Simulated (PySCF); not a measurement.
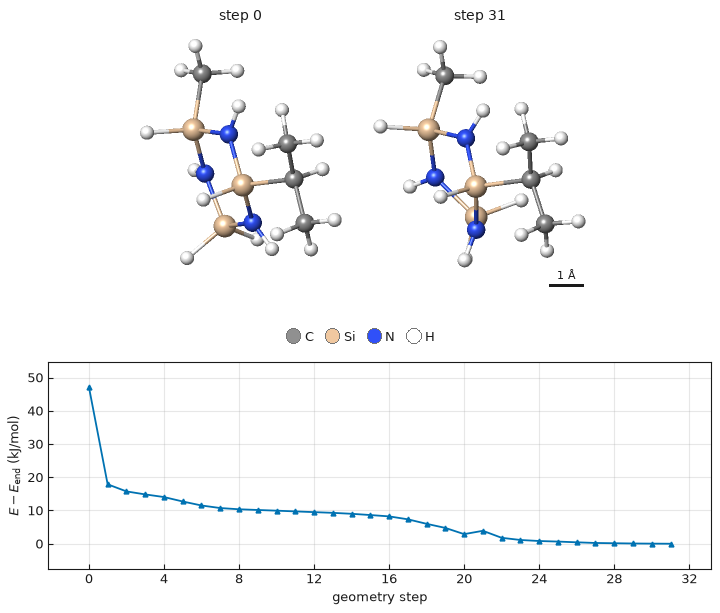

First and last geometry of a relaxation of C₄H₁₇N₃Si₃, with the history of the run. A ball-and-stick model, seen from a free direction.

The start comes from GFN2-xTB. Its atoms were then displaced at random by about 0.01 Å.

These are results of PBE0-D3(BJ)/def2-SVP geometry optimisation, gas phase in PySCF, not measurements. 

> Read the history and describe the run.

It converged. The atom that moves furthest after the best rigid fit is an H atom (1.54 Å). Largest moves by element: H 1.54 Å, N 0.57 Å, Si 0.45 Å, C 0.12 Å. Near-neighbour distances that change, for instance: N–Si 1.702 → 1.748 Å, C–H 1.059 → 1.103 Å, H–Si 1.461 → 1.501 Å, H–N 0.988 → 1.016 Å. Bond angles that change, for instance: Si–N–Si 128.9° → 120.5°, Si–N–Si 127.6° → 120.1°, N–Si–H 107.4° → 114.6°. Among other motions, torsion angles change about N–Si by about 80°, N–Si by about 70°, N–Si by about 55°. Over 31 geometry steps the energy falls by 47.2 kJ/mol.

| step | E − E(0), kJ/mol |
| --- | --- |
| 0 | 0.00 |
| 1 | -29.32 |
| 2 | -31.45 |
| 3 | -32.36 |
| 4 | -33.15 |
| 5 | -34.49 |
| 6 | -35.69 |
| 7 | -36.46 |
| 8 | -36.83 |
| 9 | -37.04 |
| 10 | -37.25 |
| 11 | -37.47 |
| 12 | -37.69 |
| 13 | -37.90 |
| 14 | -38.19 |
| 16 | -38.97 |
| 17 | -39.84 |
| 18 | -41.21 |
| 19 | -42.44 |
| 20 | -44.31 |
| 21 | -43.30 |
| 22 | -45.41 |
| 23 | -46.07 |
| 24 | -46.37 |
| 25 | -46.55 |
| 27 | -46.97 |
| 28 | -47.05 |
| 29 | -47.12 |
| 30 | -47.16 |
| 31 | -47.19 |

The PBE0-D3(BJ)/def2-SVP geometry optimisation behind this (27 atoms in its input) took 58 min of wall time on one thread of Intel Xeon at 2.5 GHz, with a peak memory of 1.1 GiB. The host was shared with other jobs, which can slow a run.
